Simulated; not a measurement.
# ZrBiF6: what a guessed cell relaxes into

The task: take a trial cell of ZrBiF6 to zero force and stress.

Computed with an electronic-structure code (DFT PBE, scalar-relativistic, plane waves, PAW, unless a step's input says otherwise).

### Step 1. The system as given

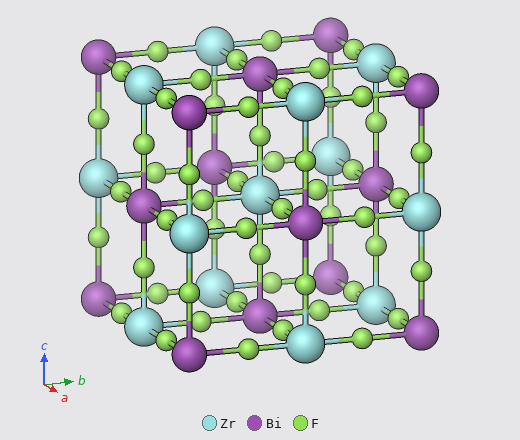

The starting structure, seen slightly off an axis (zirconium light teal, bismuth purple, fluorine green). Atoms on the faces are drawn again on the opposite ones. The cell drawn here is the conventional one.

Structure file:

```
CELL_PARAMETERS angstrom
0.00000 4.25000 4.25000
4.25000 0.00000 4.25000
4.25000 4.25000 0.00000
ATOMIC_POSITIONS crystal
Zr 0.50000 0.50000 0.50000
Bi 0.00000 0.00000 0.00000
F 0.74486 0.25514 0.25514
F 0.25514 0.74486 0.25514
F 0.25514 0.25514 0.74486
F 0.25514 0.74486 0.74486
F 0.74486 0.25514 0.74486
F 0.74486 0.74486 0.25514
```

Recipe of the guess: perovskite family, tilts a0a0a0, rock order on B (Fm-3m, No. 225). The dimensions are guesses.

### Step 2. Probe: one point on a coarse mesh

File input.yaml:

```yaml
crystal:
  lattice:
    - [0.0, 4.25, 4.25]
    - [4.25, 0.0, 4.25]
    - [4.25, 4.25, 0.0]
  atoms:
    - { symbol: Zr, position: [0.5, 0.5, 0.5] }
    - { symbol: Bi, position: [0.0, 0.0, 0.0] }
    - { symbol: F, position: [0.74485756, 0.25514244, 0.25514244] }
    - { symbol: F, position: [0.25514244, 0.74485756, 0.25514244] }
    - { symbol: F, position: [0.25514244, 0.25514244, 0.74485756] }
    - { symbol: F, position: [0.25514244, 0.74485756, 0.74485756] }
    - { symbol: F, position: [0.74485756, 0.25514244, 0.74485756] }
    - { symbol: F, position: [0.74485756, 0.74485756, 0.25514244] }
basis:
  ecutwfc: 420
kpoints:
  mp_grid: { grid: [4, 4, 4] }
hamiltonian:
  xc: pbe
scf:
  occupations: { method: gaussian, width: 0.1 }
  lower_state_search: "off"
output:
  forces: true
  stress: true
  eigenvalues: true
```

Launch:

```sh
$ dft run input.yaml --threads 1 --pin off --max-ram 2048MiB --backend cpu --events-out ev --progress --plain --runs-dir out
```

Output (excerpt; [...] marks lines left out):

```text
Warning: RAYON_NUM_THREADS=1 ignored (pool sized by the plan → 1); use --threads N
[...]
Pseudopotentials: kind: paw
Pseudopotential: Zr, paw, valence charge 12, recommended cutoff 420 eV (normal), Zr.paw
Pseudopotential: Bi, paw, valence charge 15, recommended cutoff 420 eV (normal), Bi.paw
Pseudopotential: F, paw, valence charge 7, recommended cutoff 420 eV (normal), F.paw
Functional definition: PBE
[...]
Crystal: 8 atoms, lattice volume = 153.531 Å³
Basis set: ecut = 420 eV, 2975 PW (Γ), exchange–correlation on 90×90×90 points (8 copies of the dense FFT grid, shifted against one another)
Bands: 43, of which v1, the nominal top of the filled ones, is band 35 counted from 1 (34 counted from 0)
Symmetry: 48 space group operations
[...]
Entropy (-TS):   -0.049636 eV (-6.205 meV/atom)
Fermi energy:    7.608353 eV
[...]
--- Forces (eV/Å), atoms counted from 1 ---
  atom   1  Zr     0.00000000    -0.00000000     0.00000000
  atom   2  Bi    -0.00000000     0.00000000     0.00000000
  atom   3  F      1.48172891     0.00000000     0.00000000
  atom   4  F      0.00000000     1.48172891     0.00000000
  atom   5  F     -0.00000000    -0.00000000     1.48172891
  atom   6  F     -1.48172891     0.00000000    -0.00000000
  atom   7  F      0.00000000    -1.48172891     0.00000000
  atom   8  F      0.00000000    -0.00000000    -1.48172891
[...]
--- Stress (GPa, compression-positive) ---
       10.713749      -0.000000      -0.000000
       -0.000000      10.713749       0.000000
       -0.000000      -0.000000      10.713749
  P = ⅓ Tr σ = 10.7137 GPa (107.137 kbar)
--- Band table (eV; the first three rows and the last of 8) ---
[...]
```

Run time: 4.3 s. Hardware: 1 thread of Arm Neoverse V1, shared host; peak memory 0.43 GiB.

The probe gives pressure 10.7 GPa, largest force 1.48 eV/Å, gap on this mesh none (metal). A guess like this is first relaxed loosely on the coarse mesh.

(Continued in part 2 of 3.)
